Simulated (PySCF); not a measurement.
EPR calculation, with input and output: C2H6Mn

System: C2H6Mn, multiplicity 2, SMILES [CH3][Mn][CH3].
Method: UKS BHandHLYP, IGLO-III on C, def2-TZVP-core on Mn, pcH-1 on H, non-relativistic, mean-field spin-orbit, GIAO (PySCF 2.14.0).

The run did not end well.

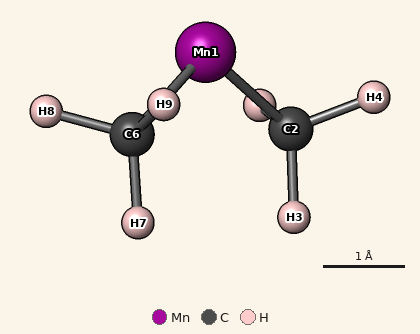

Figure 1. The structure (ball-and-stick view, seen at a tilt; atoms are numbered from 1 in the order of the input). Sticks mark near contacts.

**Input**
```
{"job": {"kind": "epr", "xc": "BHandHLYP"}, "charge": 0, "multiplicity": 2}
Mn     0.857350    -0.500991    -0.014066
C      0.019075    -0.005849     1.640374
H     -0.941602     0.528051     1.609345
H      0.760250     0.629161     2.170963
H     -0.114517    -0.949799     2.208691
C     -0.020325     0.002707    -1.643115
H     -0.986472     0.525945    -1.603406
H     -0.150145    -0.942180    -2.212888
H      0.709127     0.643504    -2.181557
```

The first line tells a small driver script what to run in PySCF; the rest is the geometry in Å.

Machine: 1 CPU thread, shared host.

Launched with:
```bash
OMP_NUM_THREADS=1 python <driver script> task.json out
```

**Log**
```
starts in def2-SVP, energy above the lowest (Eh): 0.00000 0.00157 0.00166
UKS, coarse grid
  cycle   1  E = -1230.19916952  |g| = 2.60e+00
  cycle   2  E = -1228.23483943  |g| = 2.84e+00
  cycle   3  E = -1227.61704351  |g| = 3.54e+00
  cycle   4  E = -1230.44024521  |g| = 7.24e-01
  cycle   5  E = -1230.58145005  |g| = 2.30e-01
  cycle   6  E = -1230.60292975  |g| = 4.52e-02
  cycle   7  E = -1230.60440783  |g| = 2.07e-02
  cycle   8  E = -1230.60468379  |g| = 8.43e-03
  cycle   9  E = -1230.60480759  |g| = 4.22e-03
  cycle  10  E = -1230.60488586  |g| = 4.46e-03
[... 174 cycles left out ...]
  cycle 111  E = -1230.60469145  |g| = 4.80e-05
  cycle 112  E = -1230.60469145  |g| = 4.62e-05
  cycle 113  E = -1230.60469145  |g| = 4.48e-05
  cycle 114  E = -1230.60469145  |g| = 4.42e-05
  cycle 115  E = -1230.60469145  |g| = 4.36e-05
  cycle 116  E = -1230.60469145  |g| = 4.65e-05
  cycle 117  E = -1230.60469144  |g| = 4.63e-05
  cycle 118  E = -1230.60469146  |g| = 4.62e-05
  cycle 119  E = -1230.60469147  |g| = 4.37e-05
  cycle 120  E = -1230.60469147  |g| = 4.36e-05
E = -1230.60469147 Eh   <S^2> = 0.7845 (exact 0.7500)
```

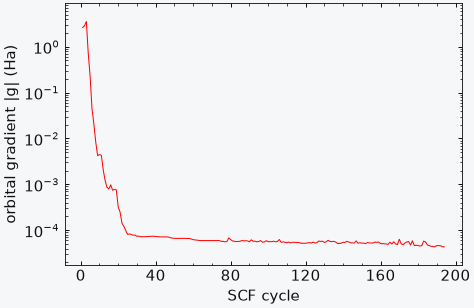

Figure 2. Convergence of the self-consistent field: orbital gradient |g| against the SCF cycle. All cycles printed in the log are drawn one after another.

**Outcome**

| quantity | value |
| --- | --- |
| outcome | not converged |
| total energy | −1230.604691 hartree |
| ⟨S²⟩ | 0.784 |
| wall time | 2.8 min |
| peak memory | 0.74 GiB |

**Diagnosis**

The run did not converge. At least one of its steps failed, so the values that rest on that step are not results.

Hardware: one thread of AMD EPYC 9R45. The machine was shared with other jobs.
